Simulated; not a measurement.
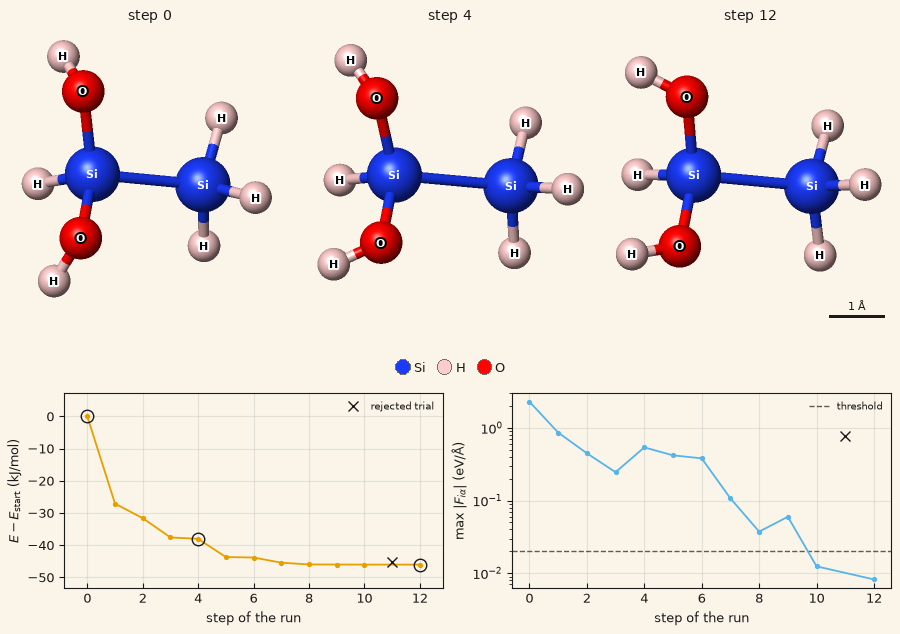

Frames of a relaxation of Si2H6O2, marked on the history of the run. A ball-and-stick model, seen at a tilt.

The run prepares the start of a later molecular dynamics calculation, from a guessed geometry.

Theory: RKS BHLYP/6-31G* in the program.

Input
```yaml
crystal:
  periodic: [false, false, false]
  atoms:
    - { symbol: Si, position_ang: [0.0, 0.0, 0.0] }
    - { symbol: Si, position_ang: [0.0, 0.0, 2.22] }
    - { symbol: H, position_ang: [-1.3148, -0.4067, 2.7074] }
    - { symbol: H, position_ang: [1.0096, -0.9353, 2.7074] }
    - { symbol: H, position_ang: [0.3052, 1.342, 2.7074] }
    - { symbol: O, position_ang: [1.5842, 0.0, -0.5594] }
    - { symbol: H, position_ang: [1.9006, -0.9521, -0.6761] }
    - { symbol: O, position_ang: [-0.7913, 1.3709, -0.5594] }
    - { symbol: H, position_ang: [-1.7491, 1.1401, -0.7818] }
    - { symbol: H, position_ang: [-0.6877, -1.1914, -0.4862] }
basis:
  gaussian: { orbitals: "6-31G*" }
hamiltonian:
  xc: { name: BHLYP }
relax:
  f_tol: 0.02
  max_steps: 40
```

Command:
```bash
dft run input.yaml --threads 1 --pin off --max-ram 2048MiB --backend cpu --events-out ev --progress --plain --runs-dir out
```

### What happens along the run?

H7 moves most after the best rigid fit: 0.81 Å. Largest moves by element: H 0.81 Å, O 0.39 Å, Si 0.18 Å. Near-neighbour distances that change, for instance: Si1–Si2 2.220 → 2.324 Å, O6–H7 1.010 → 0.955 Å, Si1–O6 1.680 → 1.653 Å, Si1–H10 1.459 → 1.486 Å. Bond angles that change, for instance: Si1–O8–H9 109.5° → 118.7°, Si1–O6–H7 109.5° → 118.0°, Si2–Si1–H10 109.5° → 113.4°. Among other motions, groups turn about Si1–O8 by about 75°, Si1–O6 by about 55°. The energy falls by 46.0 kJ/mol in 11 accepted moves (12 points after the start). Largest force component: 2.3 eV/Å at the start, 0.0082 eV/Å at the end. The line search rejected the trial step at point 11 of the run, counted from 0. The forces were under the threshold at step 10 (counted from 0), but the run went on from there. From step 0 to 4: H9 moves most (0.52 Å), energy −38.0 kJ/mol. From step 4 to 12: H7 moves most (0.41 Å), energy −8.00 kJ/mol.

```
step  E − E(0), kJ/mol  largest force component, eV/Å      note
   0              0.00                         2.3035          
   1            -27.08                         0.8660          
   2            -31.60                         0.4487          
   3            -37.57                         0.2460          
   4            -38.01                         0.5400          
   5            -43.67                         0.4199          
   6            -43.80                         0.3816          
   7            -45.41                         0.1073          
   8            -45.96                         0.0374          
   9            -45.99                         0.0599          
  10            -46.01                         0.0124          
  11            -45.25                         0.7705  rejected
  12            -46.02                         0.0082
```

Timing: the BHLYP/6-31G* relaxation behind this (10 atoms in its input) took 52 s of wall time on one thread of Arm Neoverse V1, with a peak memory of 0.16 GiB. The host was shared, so the time is rough. The program was a development build.
